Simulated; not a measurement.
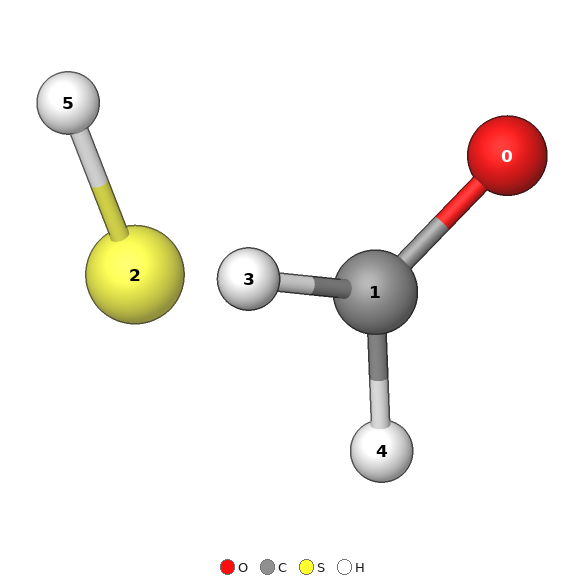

Starting geometry of the run. Atoms are numbered from 0, in the order of the input.

The calculation was set up as follows.

```yaml
crystal:
  periodic: [false, false, false]
  atoms:
    - {symbol: O, position_ang: [0.636524, -0.006070, -1.508171]}
    - {symbol: C, position_ang: [0.113119, -0.531938, -0.500732]}
    - {symbol: S, position_ang: [-0.917144, 0.946911, 0.866545]}
    - {symbol: H, position_ang: [0.771406, -0.841093, 0.382196]}
    - {symbol: H, position_ang: [-1.019689, -0.892143, -0.426840]}
    - {symbol: H, position_ang: [0.415783, 1.324333, 1.187002]}
basis:
  gaussian: {orbitals: def2-SVPD}
total_charge: -1
hamiltonian: {xc: pbe, dispersion: d4}
relax: {f_tol: 0.03, max_steps: 250}
```

Command:

```sh
dft run in.yaml --threads 2 --pin off --events-out ev --progress --plain --max-ram 4352MiB
```

Result (its end):

```
mean field -13955.45518530 eV, -512.8535187126 hartree, gradient 1.9e-5 eV, S^2 0.000000; 1 other end points of the search recorded, 0 dependent functions left out
the calculation of the forces begins
reference -13955.45522867 eV, -512.8535203062 hartree; 17, 17 occupied and 77, 77 virtual orbitals, 816 factors
Total energy: -13955.55409564 eV, -512.8571536005 hartree
Atom 0 at     0.637703    -0.168734    -1.623125 Å, force    -0.022298    -0.017049     0.013131 eV/Å
Atom 1 at     0.111452    -0.613873    -0.590359 Å, force     0.002455     0.009529     0.001623 eV/Å
Atom 2 at    -0.887522     1.123492     1.095454 Å, force     0.000320    -0.003270    -0.001942 eV/Å
Atom 3 at     0.714571    -0.910649     0.307793 Å, force     0.005197     0.000544     0.002435 eV/Å
Atom 4 at    -0.939321    -1.012736    -0.576794 Å, force     0.012666     0.007309    -0.019354 eV/Å
Atom 5 at     0.363116     1.582500     1.387031 Å, force     0.001660     0.002936     0.004107 eV/Å
Dipole moment:     0.160111    -0.445629    -0.064090 e Å
```

Cost: the run behind this (6 atoms in its input) took 11 s of wall time on 2 threads of Arm Neoverse V2. The host was shared, and the program was a development build.
